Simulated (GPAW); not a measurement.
# The basis that the transmission of a Na chain with one C atom in line needs, part 2 of 2

How well does a Na chain with one C atom in line conduct at low bias, and how far do basis and functional move the answer?

GPAW 26.7.0; GPAW LCAO, PAW setups; Landauer transmission from Green's functions with principal layers (ASE), zero bias.

So far, transmission at the Fermi level (one spin): step 2 (double-zeta polarised basis, PBE, GPAW) 0.538; step 3 (basis szp(dzp), PBE, GPAW) 0.515; step 4 (basis sz(dzp), PBE, GPAW) 0.508; step 5 (RPBE) 0.550.

### Step 8. Broadening 1e-05, potential alignment off, SCF mesh 1×1×1

The broadening keeps the Green's functions finite; too large a value absorbs electrons where channels are open and leaks them where none are. Without the shift, lead and junction are matched by their Fermi levels alone. The SCF mesh sets the Fermi level of the repeated cell.

This step: GPAW LCAO, PAW setups; Landauer transmission from Green's functions with principal layers (ASE), zero bias (GPAW 26.7.0).

The input, run.py:

```python
import json
import numpy as np
from ase import Atoms
from ase.transport.calculators import TransportCalculator
from gpaw import GPAW, FermiDirac
from gpaw.lcao.tools import get_lcao_hamiltonian
from scipy.linalg import eigh

# The junction with lead layers at both ends, along the third cell vector
device = Atoms(
    ['Na', 'Na', 'Na', 'Na', 'Na', 'Na', 'C', 'Na', 'Na', 'Na', 'Na', 'Na', 'Na'],
    positions=[
        [4.50000, 4.50000, 1.65000],
        [4.50000, 4.50000, 4.95000],
        [4.50000, 4.50000, 8.25000],
        [4.50000, 4.50000, 11.55000],
        [4.50000, 4.50000, 14.85000],
        [4.50000, 4.50000, 18.15000],
        [4.50000, 4.50000, 20.29420],
        [4.50000, 4.50000, 22.43840],
        [4.50000, 4.50000, 25.73840],
        [4.50000, 4.50000, 29.03840],
        [4.50000, 4.50000, 32.33840],
        [4.50000, 4.50000, 35.63840],
        [4.50000, 4.50000, 38.93840]],
    cell=[[9.0, 0.0, 0.0], [0.0, 9.0, 0.0], [0.0, 0.0, 40.5884]],
    pbc=True)

# One principal layer of the lead: the first 4 atoms of the device
lead = Atoms(
    ['Na', 'Na', 'Na', 'Na'],
    positions=[
        [4.50000, 4.50000, 1.65000],
        [4.50000, 4.50000, 4.95000],
        [4.50000, 4.50000, 8.25000],
        [4.50000, 4.50000, 11.55000]],
    cell=[[9.0, 0.0, 0.0], [0.0, 9.0, 0.0], [0.0, 0.0, 13.2]],
    pbc=True)

settings = dict(mode='lcao', basis='dzp', xc='PBE', h=0.2,
                occupations=FermiDirac(0.1), maxiter=250,
                mixer=dict(beta=0.1, nmaxold=8, weight=100.0),
                convergence=dict(density=0.0001))
energies = np.arange(-3, 3 + 1e-9, 0.075)
eta = 1e-05
n1, n2 = 1, 1
# k and -k transmit alike, so half of the mesh across the current serves
mesh = [(i, j) for i in range(n1) for j in range(n2) if (i, j) <= (-i % n1, -j % n2)]
weights = np.array([1 if (i, j) == (-i % n1, -j % n2) else 2 for i, j in mesh]) / (n1 * n2)

# [... helper functions left out ...]
fermi_lead = ground_state(lead, (1, 1, 9), 'lead.txt')
fermi_device = ground_state(device, (1, 1, 1), 'device.txt')
# [... loop over the mesh left out, but for ...]
        # Lead and device are aligned by their Fermi levels alone
        shift = 0.0
# [...]
kT = 8.617333e-5 * 300
bias = [0.1, 0.2, 0.5, 1.0, 1.5, 2.0]
# [... integrals and printing left out ...]
```

Started as:

```bash
$ OMP_NUM_THREADS=1 OPENBLAS_NUM_THREADS=1 python run.py
```

The log of the run:

```text
basis functions: device 217, principal layer 68
Fermi level: lead -2.4844 eV, device -2.5235 eV; lead shifted by 0.0000 eV
largest coupling past the next layer 4.16e-12 eV, largest misfit of the first layer 0.031 eV
  E-E_F (eV)   T (one spin)  [channel counts left out]
    -3.000    6.0444e-12
    -2.925    6.0368e-12
    -2.850    6.0284e-12
    -2.775    6.0193e-12
    -2.700    6.0096e-12
    -2.625    5.9990e-12
    -2.550    5.9877e-12
    -2.475    5.9756e-12
    -2.400    5.9627e-12
    -2.325    5.9489e-12
    -2.250    5.9343e-12
    -2.175    5.9188e-12
    -2.100    5.9024e-12
    -2.025    5.8850e-12
    -1.950    5.8665e-12
    -1.875    5.8469e-12
[...]
2.475    2.8772e-02
     2.550    3.0310e-02
     2.625    3.1267e-02
     2.700    3.2228e-02
     2.775    3.3654e-02
     2.850    3.5791e-02
     2.925    3.8685e-02
     3.000    4.2203e-02
conductance at 300 K: 0.52838 G0 a cell; thermopower 9.493 uV/K
current from the zero-bias T(E) at 0.1 V: 4.092 uA
current from the zero-bias T(E) at 0.2 V: 8.1735 uA
current from the zero-bias T(E) at 0.5 V: 20.312 uA
current from the zero-bias T(E) at 1.0 V: 41.14 uA
current from the zero-bias T(E) at 1.5 V: 64.239 uA
current from the zero-bias T(E) at 2.0 V: 74.138 uA
```

Elapsed: 48 s, on 1 thread of AMD EPYC 9R45, shared host; peak memory 1.5 GiB.

The run finished with changed settings (eta = 1e-05, align = false and scf_mesh = [1, 1, 1]); it serves as a test.

The two runs compared:

```
                                           quantity   this run  sound run  difference
                                   conductance (G₀)    0.52838    0.53686    -0.00848
                                 thermopower (μV/K)     9.4928     9.2961       0.197
largest coupling past the next principal layer (eV)  4.162e-12  4.162e-12    -6.9e-17
   largest misfit of the first principal layer (eV)   0.031037   0.028785     0.00225
                    shift that aligns the lead (eV)          0  0.0012182    -0.00122
         transmission at the Fermi level (one spin)    0.52979    0.53835    -0.00856
```

### Step 9. Potential alignment off, grid spacing 0.22

Without the shift, lead and junction are matched by their Fermi levels alone. The real-space grid carries density and potential; a coarse one breaks translation symmetry along the lead and scatters electrons that should pass.

run.py: that of step 8 with these lines changed.

```diff
@@ -39,3 +39,3 @@
 
-settings = dict(mode='lcao', basis='dzp', xc='PBE', h=0.2,
+settings = dict(mode='lcao', basis='dzp', xc='PBE', h=0.22,
                 occupations=FermiDirac(0.1), maxiter=250,
@@ -44,3 +44,3 @@
 energies = np.arange(-3, 3 + 1e-9, 0.075)
-eta = 1e-05
+eta = 0.0001
 n1, n2 = 1, 1
@@ -52,3 +52,3 @@
 fermi_lead = ground_state(lead, (1, 1, 9), 'lead.txt')
-fermi_device = ground_state(device, (1, 1, 1), 'device.txt')
+fermi_device = ground_state(device, (1, 1, 2), 'device.txt')
 # [... loop over the mesh left out, but for ...]
```

The log of the run:

```text
basis functions: device 217, principal layer 68
Fermi level: lead -2.4846 eV, device -2.5378 eV; lead shifted by 0.0000 eV
largest coupling past the next layer 4.16e-12 eV, largest misfit of the first layer 0.029 eV
  E-E_F (eV)   T (one spin)  [channel counts left out]
    -3.000    5.0534e-10
    -2.925    5.0420e-10
    -2.850    5.0301e-10
    -2.775    5.0174e-10
    -2.700    5.0040e-10
    -2.625    4.9899e-10
    -2.550    4.9750e-10
    -2.475    4.9594e-10
    -2.400    4.9429e-10
    -2.325    4.9256e-10
    -2.250    4.9074e-10
    -2.175    4.8882e-10
    -2.100    4.8681e-10
    -2.025    4.8468e-10
    -1.950    4.8244e-10
    -1.875    4.8006e-10
[...]
2.475    2.7727e-02
     2.550    2.9603e-02
     2.625    3.1263e-02
     2.700    3.2874e-02
     2.775    3.4601e-02
     2.850    3.6569e-02
     2.925    3.8853e-02
     3.000    4.1474e-02
conductance at 300 K: 0.53657 G0 a cell; thermopower 9.291 uV/K
current from the zero-bias T(E) at 0.1 V: 4.1552 uA
current from the zero-bias T(E) at 0.2 V: 8.2986 uA
current from the zero-bias T(E) at 0.5 V: 20.603 uA
current from the zero-bias T(E) at 1.0 V: 41.549 uA
current from the zero-bias T(E) at 1.5 V: 64.6 uA
current from the zero-bias T(E) at 2.0 V: 74.637 uA
```

Elapsed: 47 s, on 1 thread; peak memory 1.1 GiB.

This step gave:

```yaml
conductance: 0.5366 G₀
thermopower: 9.291 μV/K
largest_coupling_past_the_next_principal_layer: 4.16e-12 eV
largest_misfit_of_the_first_principal_layer: 0.02884 eV
shift_that_aligns_the_lead: 0 eV
transmission_at_the_fermi_level_one_spin: 0.5381
```

One spin. Table of transmission, zone mean by energy, zero at the Fermi level:

| energy (eV) | transmission, zone mean |
| --- | --- |
| -3.000 | 5.1e-10 |
| -2.475 | 5.0e-10 |
| -2.025 | 4.8e-10 |
| -1.500 | 4.6e-10 |
| -0.975 | 2.6e-10 |
| -0.675 | 0.994 |
| -0.525 | 0.880 |
| 0.000 | 0.538 |
| 0.525 | 0.284 |
| 0.975 | 0.251 |
| 1.500 | 0.240 |
| 2.025 | 0.137 |
| 2.475 | 0.0277 |
| 3.000 | 0.0415 |

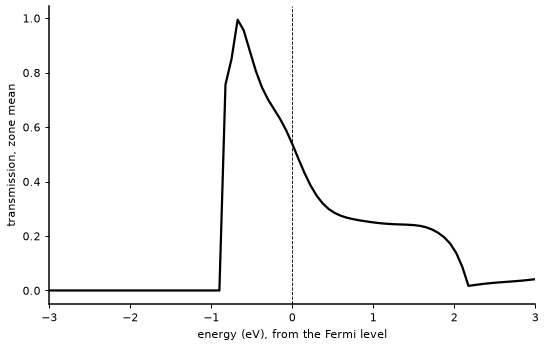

Transmission, zone mean, plotted against energy.

Not self-consistent under bias; the bias window is split evenly. Current through one cell, from the zero-bias transmission against bias:

| bias (V) | current through one cell, from the zero-bias transmission (μA) |
| --- | --- |
| 0.100 | 4.16 |
| 0.200 | 8.30 |
| 0.500 | 20.6 |
| 1.000 | 41.5 |
| 1.500 | 64.6 |
| 2.000 | 74.6 |

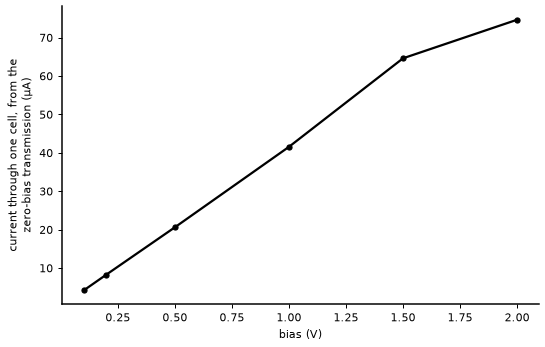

Current through one cell, from the zero-bias transmission, plotted against bias.

The transmission of the three most open eigenchannels by energy, zero at the Fermi level:

| energy (eV) | channel 1 | channel 2 | channel 3 |
| --- | --- | --- | --- |
| -0.9750 | 2.0e-10 | 5.2e-11 | 1.1e-12 |
| -0.7500 | 0.851 | 3.2e-10 | 1.9e-10 |
| -0.5250 | 0.880 | 2.0e-10 | 1.5e-10 |
| -0.2250 | 0.666 | 2.1e-10 | 1.7e-10 |
| 0.0000 | 0.538 | 2.1e-10 | 1.6e-10 |
| 0.2250 | 0.386 | 2.0e-10 | 1.5e-10 |
| 0.5250 | 0.284 | 2.0e-10 | 1.4e-10 |
| 0.7500 | 0.262 | 1.9e-10 | 1.2e-10 |
| 0.9750 | 0.251 | 1.9e-10 | 1.1e-10 |
| 1.2750 | 0.243 | 1.8e-10 | 8.0e-11 |
| 1.5000 | 0.240 | 1.8e-10 | 5.9e-11 |
| 1.7250 | 0.224 | 1.7e-10 | 4.0e-11 |
| 2.0250 | 0.127 | 0.00494 | 0.00494 |
| 2.2500 | 0.01000 | 0.01000 | 1.4e-9 |
| 2.4750 | 0.0139 | 0.0139 | 1.6e-10 |
| 2.7750 | 0.0173 | 0.0173 | 2.2e-10 |
| 3.0000 | 0.0207 | 0.0207 | 7.1e-8 |

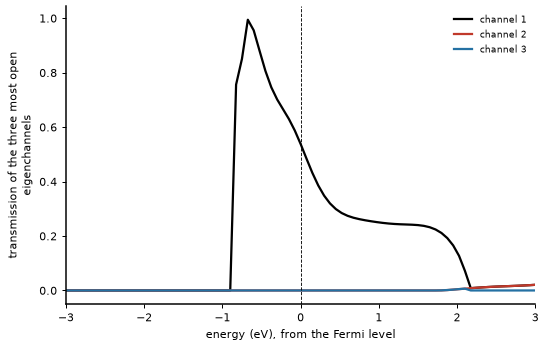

Transmission of the three most open eigenchannels, plotted against energy.

The conductance equals that of the dzp run to 0.2 %.

### Step 10. What came out

| Quantity | Value |
| --- | --- |
| conductance | 0.537 G₀ |
| transmission at the Fermi level, mean of the spins | 0.538 |
| thermopower | 9.30 μV/K |

What this shows: In the dzp basis the junction conducts 0.537 G₀ at 300 K, with T = 0.538 a spin at the Fermi level; the sz basis reaches that conductance within 10 %. At the Fermi level one eigenchannel carries the current (0.54). The positive thermopower says that the thermally weighted transmission is larger below the Fermi level, as for hole-like transport. Measured against the first run (dzp), the nearest curve is that of dzp-RPBE (r.m.s. 0.022) and the farthest that of szp (0.072). Over the compared runs wall time goes from 47 s (sz) to 72 s (dzp-RPBE), on a shared host. The geometry was built from estimated bond lengths and not relaxed, so the numbers describe this model structure. An evenly spaced straight chain is an idealisation: free chains tend to dimerise, zigzag or, where a band edge lies near the Fermi level, turn magnetic. The currents use the zero-bias T(E) throughout, which holds only while the bias is small against the distance to the nearest feature. The energy step is wider than the thermal energy, so the conductance and thermopower rest on interpolation of T(E).

[Logs are printed without paths, hosts, clocks, repeated set-up lines and the standing remarks that a program may print on its own settings, such as how far it seeks lower states.]

[Hosts, paths, dates, database ids (printed as entryN), source tags and the programs' standing remarks are cut or masked in the printed files.]
